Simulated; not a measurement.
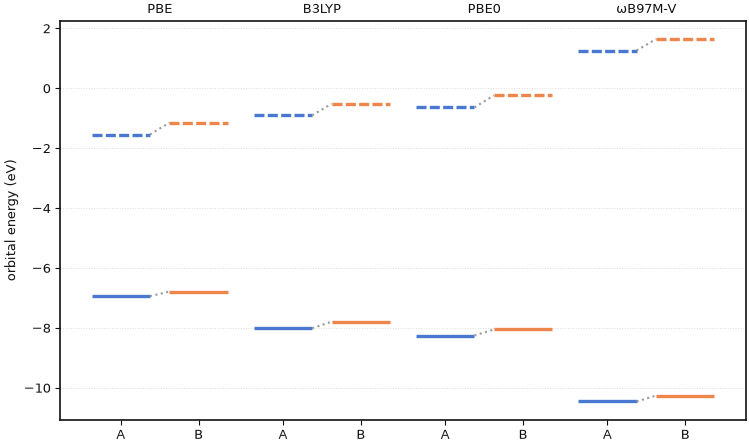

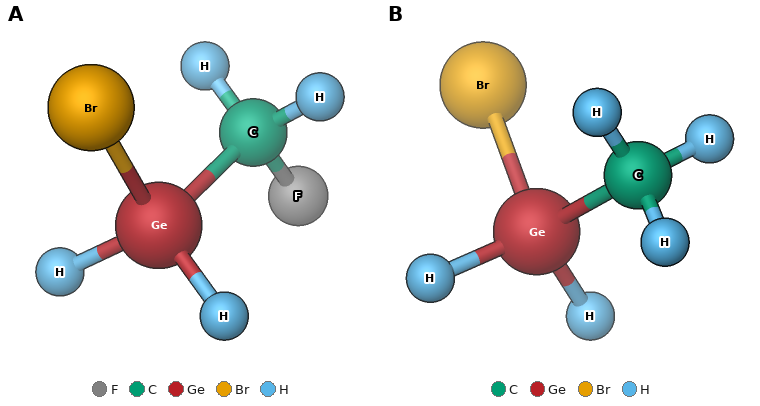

One change: A, CH₄BrFGe (SMILES F[CH2][GeH2][Br]), becomes B, CH₅BrGe (SMILES [CH3][GeH2][Br]). F on C is replaced by H. HOMO (solid) and LUMO (dashed) computed in def2-TZVPP at PBE0-D4/def2-TZVP geometries, both minima by their frequencies, gas phase. Empty levels above zero depend strongly on the basis.

What does the change do to HOMO and LUMO?

PBE: the HOMO rises by 0.15 eV, the LUMO rises by 0.40 eV, and the separation goes from 5.40 to 5.64 eV. B3LYP: the HOMO rises by 0.22 eV, the LUMO rises by 0.39 eV, and the separation goes from 7.11 to 7.28 eV. PBE0: the HOMO rises by 0.20 eV, the LUMO rises by 0.40 eV, and the separation goes from 7.62 to 7.81 eV. ωB97M-V: the HOMO rises by 0.20 eV, the LUMO rises by 0.38 eV, and the separation goes from 11.72 to 11.90 eV.

Do the functionals agree on the effect?

They agree on the direction for both levels; the HOMO shift lies between 0.15 and 0.22 eV and the LUMO shift between 0.38 and 0.40 eV, while the separations themselves differ by up to 6.3 eV between functionals.

Note: one conformer of each flexible molecule.
